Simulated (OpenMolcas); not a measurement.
# C3H8S (2-propanethiol) at RI-MP2/aug-pcseg-1 (RICD fitting)

Aim: the energy change on altering one bond length of C3H8S (2-propanethiol) at RI-MP2/aug-pcseg-1 (RICD fitting), from 2 runs. 

The results are computed with OpenMolcas 26.06.

**1. The system as given**

C3H8S: 12 atoms, total charge 0, spin state singlet. SMILES: `CC(C)S`. The shape is that of a PBE0-D4/def2-TZVP optimisation. This is one conformer, not always the lowest.

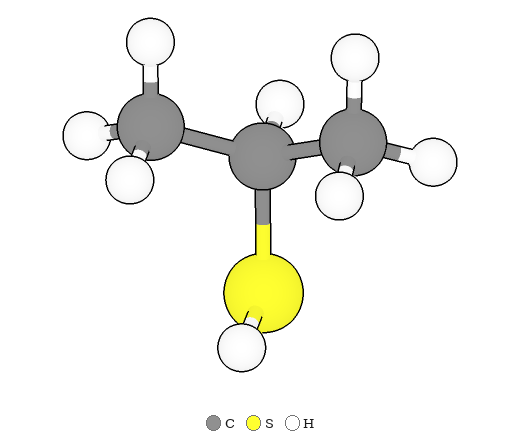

The structure, seen from a chosen angle (carbon grey, sulfur yellow, hydrogen white).

**2. The energy at RI-MP2/aug-pcseg-1 (RICD fitting)**

Input file geom.xyz:

```xyz
12

C     -0.718200     0.903300    -0.645500
C      0.229200    -0.261600    -0.424100
C      0.999400    -0.139100     0.877800
S     -0.623700    -1.866000    -0.560300
H     -1.246200     0.810700    -1.595000
H     -1.464100     0.948900     0.153100
H     -0.167900     1.849300    -0.642300
H      0.939900    -0.306500    -1.256300
H      1.569200     0.795200     0.898300
H      0.314200    -0.130300     1.730200
H      1.691000    -0.971700     1.009800
H     -1.445700    -1.687500     0.488200
```

Input file job.inp:

```
>>> EXPORT MOLCAS_PRINT=2

&GATEWAY
  BasLib
  $CurrDir
  Coord
  geom.xyz
  Basis
  aug-pcseg-1
  Group
  NoSym
  RICD

&SEWARD

&SCF
  PrOrbitals
  1 1

&MBPT2
  Frozen
  8
```

The basis set aug-pcseg-1 is read from a file made from the Basis Set Exchange's data (not shown).

Started as:

```bash
$ export MOLCAS_MEM=1860
$ pymolcas job.inp > job.log
```

Output:

```text
--- Start Module: gateway ---
[...]
--- Stop Module: gateway /rc=_RC_ALL_IS_WELL_ ---
[...]
      Basis functions          168
[...]
--- Start Module: scf ---
[...]
       Convergence after  11 Iterations
[...]
::    Total SCF energy                               -515.7400578375
[...]
      Total spin, S                                     0.0000000000
[...]
      Total electronic charge=   42.000000
      Total            charge=   -0.000000
[...]
      Dipole Moment (debye):
      Origin of the operator (angstrom)=   -0.1792   -0.6880   -0.2555
                   X=  3.7567E-01               Y=  1.6423E+00               Z=  6.9991E-01           Total=  1.8244E+00
      Quadrupole Moment (debye*angstrom):
[...]
--- Stop Module: scf /rc=_RC_ALL_IS_WELL_ ---
[...]
--- Start Module: mbpt2 ---
[...]
WARNING!
Default frozen orbitals as non valence orbitals is overwritten by user input.
Default values:   8
[...]
       Reference weight ( Cref**2 )         =        0.82209
::    Total MBPT2 energy                             -516.3363815261
[...]
--- Stop Module: mbpt2 /rc=_RC_ALL_IS_WELL_ ---
[...]
```

Wall time 12 s (1 thread of Arm Neoverse V1, shared host); peak memory 0.12 GiB.

**3. The distorted shape**

Input file geom.xyz:

```xyz
12

C     -0.504993     1.304366    -0.611453
C      0.442407     0.139466    -0.390053
C      1.212607     0.261966     0.911847
S     -0.623700    -1.866000    -0.560300
H     -1.032993     1.211766    -1.560953
H     -1.250893     1.349966     0.187147
H      0.045307     2.250366    -0.608253
H      1.153107     0.094566    -1.222253
H      1.782407     1.196266     0.932347
H      0.527407     0.270766     1.764247
H      1.904207    -0.570634     1.043847
H     -1.445700    -1.687500     0.488200
```

Input file job.input:

```
&GATEWAY
  BasLib=$CurrDir
  Coord=geom.xyz
  Basis=aug-pcseg-1
  Group=NoSym
  RICD

&SEWARD

&SCF
  PrOrbitals=1 1

&MBPT2
  Frozen=8
```

The basis set aug-pcseg-1 is read from a file made from the Basis Set Exchange's data (not shown).

Started as:

```bash
$ export MOLCAS_MEM=1860
$ pymolcas job.input > job.log
```

Output:

```text
--- Start Module: gateway ---
[...]
--- Stop Module: gateway /rc=_RC_ALL_IS_WELL_ ---
[...]
      Basis functions          168
[...]
--- Start Module: scf ---
[...]
       Convergence after  11 Iterations
[...]
::    Total SCF energy                               -515.7022548518
[...]
      Total spin, S                                     0.0000000000
[...]
      Total electronic charge=   42.000000
      Total            charge=   -0.000000
[...]
      Dipole Moment (debye):
      Origin of the operator (angstrom)=   -0.0585   -0.4609   -0.2362
                   X=  8.9929E-01               Y=  2.7834E+00               Z=  8.9038E-01           Total=  3.0576E+00
      Quadrupole Moment (debye*angstrom):
[...]
--- Stop Module: scf /rc=_RC_ALL_IS_WELL_ ---
[...]
--- Start Module: mbpt2 ---
[...]
WARNING!
Default frozen orbitals as non valence orbitals is overwritten by user input.
Default values:   8
[...]
       Reference weight ( Cref**2 )         =        0.81375
::    Total MBPT2 energy                             -516.3011699412
[...]
--- Stop Module: mbpt2 /rc=_RC_ALL_IS_WELL_ ---
[...]
```

It took 12 s on 1 thread of Arm Neoverse V1, shared host; peak memory 0.12 GiB.

**4. Outcome**

At RI-MP2/aug-pcseg-1 (RICD fitting), 8 core orbitals frozen:

| quantity | value |
| --- | --- |
| first shape: total energy | -516.33638 Eh |
| first shape: dipole moment (mean-field density) | 1.82 D |
| first shape: HOMO energy (Hartree–Fock orbitals) | -9.63 eV |
| first shape: LUMO energy (Hartree–Fock orbitals) | 0.83 eV |
| first shape: HOMO–LUMO gap (Hartree–Fock orbitals) | 10.46 eV |
| first shape: correlation energy (8 core orbitals frozen) | -596.3 mEh |
| distorted shape: total energy | -516.30117 Eh |
| distorted shape: dipole moment (mean-field density) | 3.06 D |
| distorted shape: HOMO energy (Hartree–Fock orbitals) | -9.53 eV |
| distorted shape: LUMO energy (Hartree–Fock orbitals) | 0.76 eV |
| distorted shape: HOMO–LUMO gap (Hartree–Fock orbitals) | 10.28 eV |
| distorted shape: correlation energy (8 core orbitals frozen) | -598.9 mEh |
| energy change with the C2–S4 bond stretched from 1.822 to 2.278 Å | 0.958 eV |

In words: With the C2–S4 bond stretched from 1.822 to 2.278 Å the energy rises by 0.96 eV (22.1 kcal/mol). The first shape isn't relaxed at this level, so the change isn't measured from a minimum.
